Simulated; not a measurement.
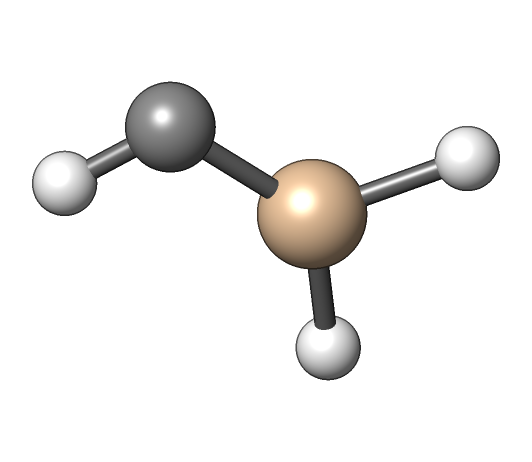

Colours: carbon grey, silicon light orange, hydrogen white.

The species has charge −1 and is a spin singlet. Computed geometry: PBE-D4/def2-SVPD optimisation. No frequency run is at hand to confirm it as a minimum.

Describe the molecule.

The species is CH3Si(-). The point group is Cs. All atoms lie on one plane. Coordination: 1 C bent; 1 Si trigonal planar.

Timing: the run behind this (5 atoms in its input) took 8 s of wall time on 2 threads of Arm Neoverse V1. The host was shared with other jobs. The program was a development build.
